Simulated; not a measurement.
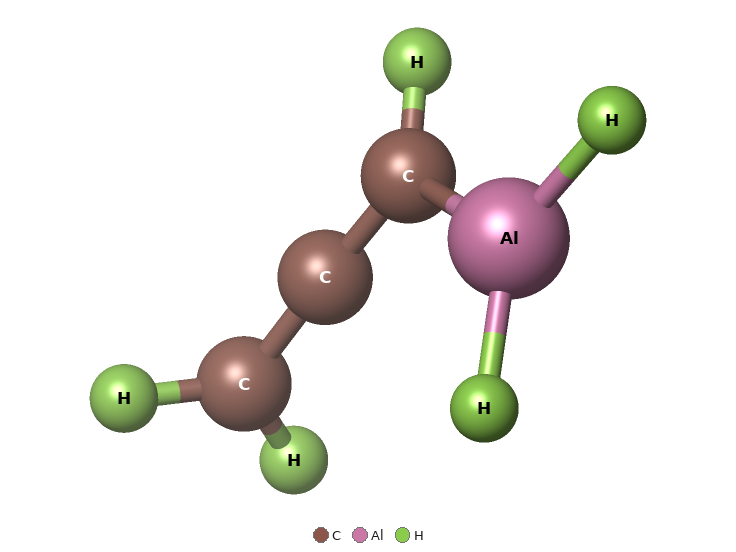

The geometry was computed by an optimisation with PBE0-D4/def2-TZVP. No frequency run is at hand to confirm it as a minimum. Method: RKS PBE0-D4/def2-TZVPP.

Give the dispersion correction at this level.

−12.9 kJ/mol.

Estimate the HOMO energy (Kohn–Sham orbital).

−7.18 eV.

What is the HOMO–LUMO gap?

5.57 eV.

Cost: the PBE0-D4/def2-TZVPP run behind this (9 atoms in its input) took 3.2 s on 2 threads of Arm Neoverse V1. The host was shared, so the time is rough. The program was a development build.
